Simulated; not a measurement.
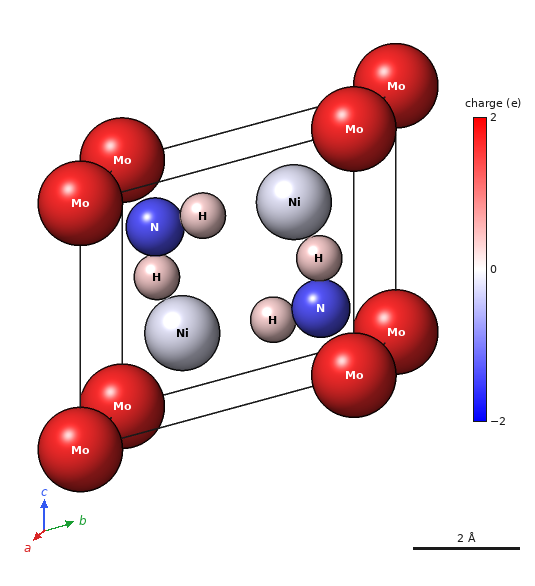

Drawn in the spheres-only manner and seen slightly off an axis. The edges of the simulation cell are marked. The atoms of this Ni₂MoH₄N₂ cell are coloured by their Bader charge.

Calculation details: DFT, PAW plane waves, HSE06; plane waves up to 420 eV, a 4×4×2 mesh of k-points, Methfessel-Paxton smearing of 0.028 eV, no spin polarisation (a spin-restricted run, not always the ground state). The pressure of the cell is 37 GPa.

> What do the colours say about charge transfer?

Most positive: Mo; most negative: N. Charges: about Ni -0.2 e; Mo +1.7 e; H +0.3 to +0.4 e; N -1.3 e.

The structure is a generated cell, made by putting these elements into a known structure type (the compound may or may not exist in this form); no relaxation was done. It went into a calculation with the program.

At this level of theory the cell isn't at rest (compressed, at 37 GPa and force components up to 3.7 eV/Å), so its distances can differ from those at equilibrium, the more so the softer the solid.

The run behind this (9 atoms in its input) took 2.5 min on 2 threads (processor not recorded). The program was a development build.
